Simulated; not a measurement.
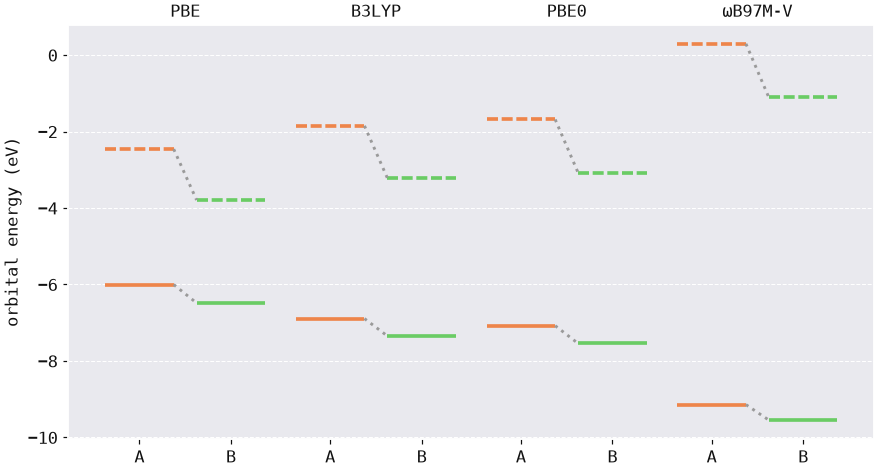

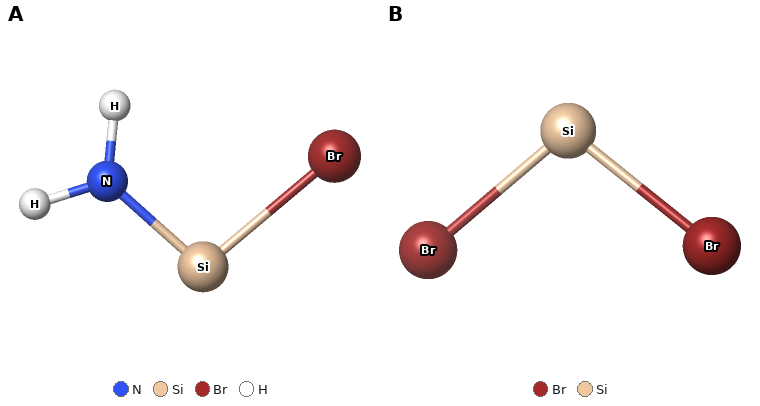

One change: A, SiNH₂Br (SMILES N[Si]Br), becomes B, SiBr₂ (SMILES Br[Si]Br). NH₂ on Si is replaced by Br. HOMO (solid) and LUMO (dashed) computed in def2-TZVPP at PBE0-D4/def2-TZVP geometries, both minima by their frequencies, gas phase. Empty levels above zero depend strongly on the basis.

Question: What does the change do to HOMO and LUMO?

Answer: PBE: the HOMO falls by 0.48 eV, the LUMO falls by 1.33 eV, and the separation goes from 3.54 to 2.69 eV. B3LYP: the HOMO falls by 0.45 eV, the LUMO falls by 1.36 eV, and the separation goes from 5.04 to 4.13 eV. PBE0: the HOMO falls by 0.46 eV, the LUMO falls by 1.39 eV, and the separation goes from 5.39 to 4.47 eV. ωB97M-V: the HOMO falls by 0.41 eV, the LUMO falls by 1.40 eV, and the separation goes from 9.44 to 8.44 eV.

Question: Do the functionals agree on the effect?

Answer: They agree on the direction for both levels; the HOMO shift lies between −0.48 and −0.41 eV and the LUMO shift between −1.40 and −1.33 eV, while the separations themselves differ by up to 5.9 eV between functionals.
